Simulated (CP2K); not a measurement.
**TiH4SeO3 (SMILES [OH][Ti]([OH])([OH])[SeH]): PM6**

Aim: the energy change on altering one bond length of TiH4SeO3 at PM6, from 2 runs. 

The calculation is run with CP2K 2026.2.

3 further runs of the same task are left out: 1 that didn't finish, 2 set aside as unsound or not needed.

## (1) Starting point

The species is TiH4SeO3 (9 atoms), meant as a singlet with charge 0. SMILES: `[OH][Ti]([OH])([OH])[SeH]`. Geometry: a rough force-field guess. This is one conformer, not always the lowest.

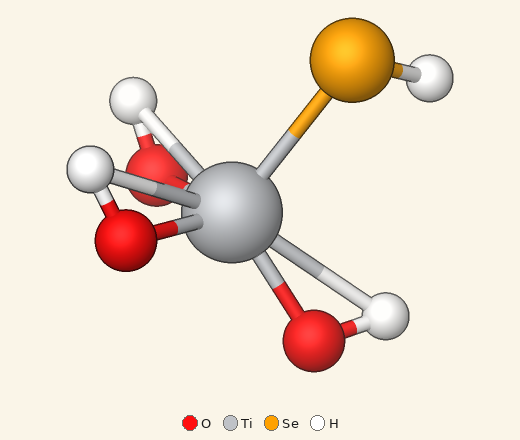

Viewed from a chosen angle; oxygen red, titanium light grey, selenium orange, hydrogen white.

## (2) A single-point energy at PM6

Input file gas.inp:

```
&GLOBAL
    PROJECT gas
    RUN_TYPE ENERGY
    PRINT_LEVEL MEDIUM
&END GLOBAL

&FORCE_EVAL
    METHOD Quickstep
    &DFT
        &QS
            METHOD PM6
            EPS_DEFAULT 1.0E-10
            &SE
                &COULOMB
                    CUTOFF [angstrom] 50
                    RC_RANGE [angstrom] 0
                &END COULOMB
                &EXCHANGE
                    CUTOFF [angstrom] 50
                    RC_RANGE [angstrom] 0
                &END EXCHANGE
            &END SE
        &END QS
        &POISSON
            PERIODIC NONE
            POISSON_SOLVER ANALYTIC
        &END POISSON
        &SCF
            SCF_GUESS ATOMIC
            EPS_SCF 1.0E-07
            MAX_SCF 150
            ADDED_MOS 8
            &DIAGONALIZATION
                ALGORITHM STANDARD
            &END DIAGONALIZATION
            &MIXING
                METHOD DIRECT_P_MIXING
                ALPHA 0.4
            &END MIXING
            &SMEAR ON
                METHOD FERMI_DIRAC
                ELECTRONIC_TEMPERATURE [K] 300
            &END SMEAR
        &END SCF
        &PRINT
            &MOMENTS
                PERIODIC F
                REFERENCE COM
                MAX_MOMENT 1
            &END MOMENTS
            &MO ON
                ENERGIES T
                OCCUPATION_NUMBERS T
                NDIGITS 6
                &EACH
                    QS_SCF 0
                &END EACH
                ADD_LAST NUMERIC
            &END MO
            &HIRSHFELD OFF
            &END HIRSHFELD
        &END PRINT
    &END DFT
    &SUBSYS
        &CELL
            ABC 20 19.8 19.7
            PERIODIC NONE
        &END CELL
        &COORD
            SCALED T
            O    0.47404750   0.57101768   0.40708376
            Ti   0.49496250   0.51059848   0.48012944
            O    0.58928750   0.48917929   0.47455076
            O    0.44633250   0.42789646   0.47081980
            Se   0.46962750   0.56526010   0.59291624
            H    0.42896750   0.59478535   0.42121574
            H    0.60113750   0.46272980   0.51712944
            H    0.44974750   0.40521465   0.51498731
            H    0.39886250   0.58405303   0.57157614
        &END COORD
    &END SUBSYS
&END FORCE_EVAL
```

Run with:

```console
OMP_NUM_THREADS=1 cp2k.psmp -i gas.inp -o gas.out
```

Output:

```text
CP2K| version string:                                       CP2K version 2026.2
[...]
 GLOBAL| Method name                                                        CP2K
[...]
 GLOBAL| Run type                                                         ENERGY
[...]
                             - Atoms:                                          9
[...]
                             - Spherical basis functions:                     29
[...]
 Number of electrons:                                                         32
[...]
     1 P_Mix/Diag. 0.40E+00    0.0     1.11369353       -36.2653191503 -3.63E+01
[...]
    20 DIIS/Diag.  0.61E-07    0.0     0.00000009       -41.9862502315 -5.19E-13
  *** SCF run converged in    20 steps ***
  Core-core repulsion energy [eV]:                           1924.17725448533429
  Core Hamiltonian energy [eV]:                             -1905.43797775749249
  Two-electron integral energy [eV]:                        -2322.48649694657206
  Electronic energy [eV]:                                   -3066.68122623077852
  Electronic entropic energy:                                  -0.00000000000000
  Fermi energy:                                                -0.12380729519446
  Total energy [eV]:                                        -1142.50397174544423
  Atomic reference energy [eV]:                              1133.11421710376044
  Heat of formation [kcal/mol]:                              -216.53290320020736
[...]
 SE_DIPOLE| Moment [Debye]          1.98627376       0.44648565      -2.89921559
 SE_DIPOLE| Derivative [a.u.]       0.00000000       0.00000000       0.00000000
 ENERGY| Total FORCE_EVAL ( QS ) energy [hartree]            -41.986250231451201
[...]
```

It took 0.44 s on 1 thread of Arm Neoverse N1, shared host; peak memory 0.14 GiB.

## (3) The distorted shape, same level

Input file calc.inp:

```
&GLOBAL
    PROJECT calc
    RUN_TYPE ENERGY
    PRINT_LEVEL MEDIUM
&END GLOBAL
&FORCE_EVAL
    METHOD QUICKSTEP
    &DFT
        CHARGE 0
        MULTIPLICITY 1
        # Quickstep
        &QS
            METHOD PM6
            EPS_DEFAULT 1.0E-10
            &SE
                &COULOMB
                    CUTOFF [angstrom] 50
                    RC_RANGE [angstrom] 0
                &END COULOMB
                &EXCHANGE
                    CUTOFF [angstrom] 50
                    RC_RANGE [angstrom] 0
                &END EXCHANGE
            &END SE
        &END QS
        &POISSON
            PERIODIC NONE
            POISSON_SOLVER ANALYTIC
        &END POISSON
        &SCF
            SCF_GUESS ATOMIC
            EPS_SCF 1.0E-07
            MAX_SCF 150
            ADDED_MOS 8
            &DIAGONALIZATION
                ALGORITHM STANDARD
            &END DIAGONALIZATION
            &MIXING
                METHOD DIRECT_P_MIXING
                ALPHA 0.4
            &END MIXING
            &SMEAR ON
                METHOD FERMI_DIRAC
                ELECTRONIC_TEMPERATURE [K] 300
            &END SMEAR
        &END SCF
        &PRINT
            &MOMENTS
                PERIODIC F
                REFERENCE COM
                MAX_MOMENT 1
            &END MOMENTS
            &MO ON
                ENERGIES T
                OCCUPATION_NUMBERS T
                NDIGITS 6
                &EACH
                    QS_SCF 0
                &END EACH
                ADD_LAST NUMERIC
            &END MO
            &HIRSHFELD OFF
            &END HIRSHFELD
        &END PRINT
    &END DFT
    &SUBSYS
        # box in angstrom
        &CELL
            ABC [angstrom] 20.2 19.8 19.7
            PERIODIC NONE
        &END CELL
        &COORD
            SCALED T
            O    0.47078458   0.57101768   0.40708376
            Ti   0.49149250   0.51059848   0.48012944
            O    0.58488359   0.48917929   0.47455076
            O    0.44334399   0.42789646   0.47081980
            Se   0.46640834   0.56526010   0.59291624
            H    0.42615092   0.59478535   0.42121574
            H    0.60365601   0.44685970   0.54267726
            H    0.44672517   0.40521465   0.51498731
            H    0.39634399   0.58405303   0.57157614
        &END COORD
    &END SUBSYS
&END FORCE_EVAL
```

Run with:

```console
OMP_NUM_THREADS=1 cp2k.psmp -i calc.inp > calc.out 2>&1
```

Output:

```text
CP2K| version string:                                       CP2K version 2026.2
[...]
 GLOBAL| Method name                                                        CP2K
[...]
 GLOBAL| Run type                                                         ENERGY
[...]
                             - Atoms:                                          9
[...]
                             - Spherical basis functions:                     29
[...]
 Number of electrons:                                                         32
[...]
     1 P_Mix/Diag. 0.40E+00    0.0     1.11248552       -36.4718602447 -3.65E+01
[...]
    20 DIIS/Diag.  0.43E-07    0.0     0.00000007       -41.8833501158 -1.42E-13
  *** SCF run converged in    20 steps ***
  Core-core repulsion energy [eV]:                           1898.35740085072075
  Core Hamiltonian energy [eV]:                             -1902.06610896448797
  Two-electron integral energy [eV]:                        -2271.99041817377611
  Electronic energy [eV]:                                   -3038.06131805137602
  Electronic entropic energy:                                  -0.00000000000000
  Fermi energy:                                                -0.11897068948222
  Total energy [eV]:                                        -1139.70391720065527
  Atomic reference energy [eV]:                              1133.11421710376044
  Heat of formation [kcal/mol]:                              -151.96210632224100
[...]
 SE_DIPOLE| Moment [Debye]          0.36058608       1.78222830      -4.24447876
 SE_DIPOLE| Derivative [a.u.]       0.00000000       0.00000000       0.00000000
 ENERGY| Total FORCE_EVAL ( QS ) energy [hartree]            -41.883350115839683
[...]
```

Run time: 0.42 s. Hardware: 1 thread of Arm Neoverse N1, shared host; peak memory 0.14 GiB.

## (4) Summary of results

Level: PM6.

```
                                                         quantity            value
                                        first shape: total energy     -41.98625 Eh
                                       first shape: dipole moment           3.54 D
                                         first shape: HOMO energy         -9.57 eV
                                         first shape: LUMO energy         -2.49 eV
                                       first shape: HOMO–LUMO gap          7.08 eV
                                   first shape: heat of formation  -216.5 kcal/mol
                                    distorted shape: total energy     -41.88335 Eh
                                   distorted shape: dipole moment           4.62 D
                                     distorted shape: HOMO energy         -9.42 eV
                                     distorted shape: LUMO energy         -2.36 eV
                                   distorted shape: HOMO–LUMO gap          7.06 eV
                               distorted shape: heat of formation  -152.0 kcal/mol
energy change with the O3–H7 bond stretched from 1.017 to 1.627 Å         2.800 eV
```

**Reading.** One bond (distorted shape) is far stretched, which a spin-restricted single reference describes badly. With the O3–H7 bond stretched from 1.017 to 1.627 Å the energy rises by 2.80 eV (65 kcal/mol). The first shape isn't relaxed at this level, so the change isn't measured from a minimum. A restricted reference can't describe the breaking bond well at this length.
